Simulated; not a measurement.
# C$_{2}$H$_{5}$AlB (charge +1): what the fields show

Input file:

```
crystal:
  periodic: [false, false, false]
  atoms:
    - {symbol: C, position_ang: [-1.597790, -0.089051, 0.977459]}
    - {symbol: C, position_ang: [-0.492250, 0.799184, -1.584058]}
    - {symbol: Al, position_ang: [1.733193, 1.174783, -1.668998]}
    - {symbol: B, position_ang: [-1.074127, 0.354678, -0.355099]}
    - {symbol: H, position_ang: [-2.056026, 0.784778, 1.482015]}
    - {symbol: H, position_ang: [-2.393696, -0.845912, 0.855720]}
    - {symbol: H, position_ang: [-0.808823, -0.491746, 1.635948]}
    - {symbol: H, position_ang: [-0.838585, 1.797753, -1.909535]}
    - {symbol: H, position_ang: [-0.560314, 0.060435, -2.404344]}
basis:
  gaussian:
    orbitals: def2-TZVPD
total_charge: 1
hamiltonian:
  xc: {name: PBE0}
output:
  forces: true
  orbitals: {seedname: orbitals}
```

Launched as:

```sh
dft run input.yaml --threads 2 --pin off --max-ram 4350MiB --events-out events.jsonl --progress --plain --runs-dir runs
```

Geometry: B3LYP-D3(BJ)/def2-SVP.

Computed with isolated molecule in a Gaussian basis; Kohn-Sham density functional theory, functional PBE0.

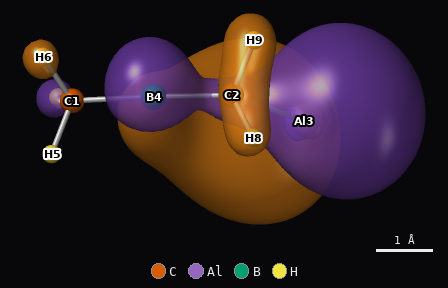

Figure 1. The LUMO at ±0.08 Å⁻³ᐟ² (orange and purple are the two phases), seen from one side.

### What is the character of this orbital?

Its weight (Hirshfeld) is mainly on Al3 (about 75 %), B4 (about 10 %) and C2 (about 10 %). Its energy is −6.32 eV.

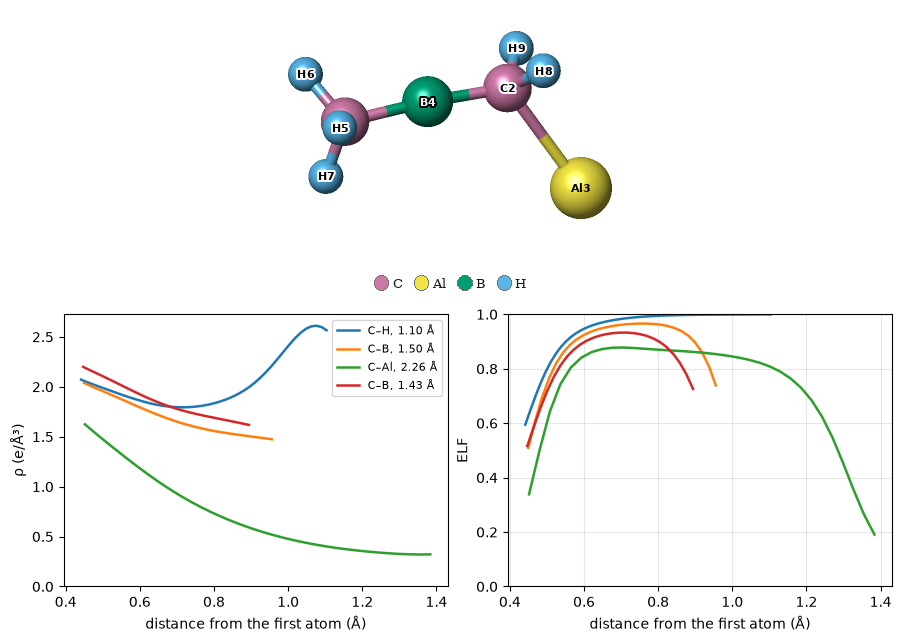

Figure 2. Total electron density and ELF along straight lines between neighbouring atoms. The curves leave out the atomic cores. The structure is drawn too.

### What can be read from the curves?

C–H (1.10 Å): ρ at the midpoint is about 1.9 e/Å³; the ELF climbs to about 1 towards the hydrogen, as it does in any bond to H; an ordinary covalent bond to hydrogen.
C–B (1.50 Å): ρ is about 1.6 e/Å³ halfway; the ELF peaks at about 0.95 between the atoms; a covalent bond.
C–Al (2.26 Å): the density is about 0.39 e/Å³ at the midpoint, with its minimum of 0.32 e/Å³ about 1.4 Å from C; the ELF peaks at about 0.90 in the valence shell of C, 0.7 Å from its nucleus, and is about 0.80 at the midpoint.
C–B (1.43 Å): ρ at the midpoint is about 1.8 e/Å³; the ELF peaks at about 0.95 between the atoms, as expected for localised, covalent bonding.

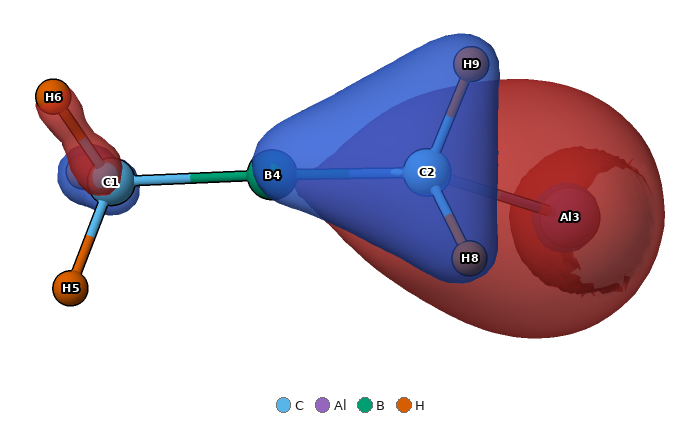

Figure 3. The HOMO−1 at ±0.15 Å⁻³ᐟ² (red and blue are the two phases), seen from one side.

### Where does this orbital lie, and at what energy?

By Hirshfeld shares it lies mainly on Al3 (about 45 %), C2 (about 35 %) and B4 (about 10 %). Its energy is −14.77 eV.

Time and hardware: the run behind this (9 atoms in its input) needed 9 s of wall time on 2 threads of Intel Xeon at 2.5 GHz (Skylake/Cascade Lake). The host was shared, and the program was a development build.
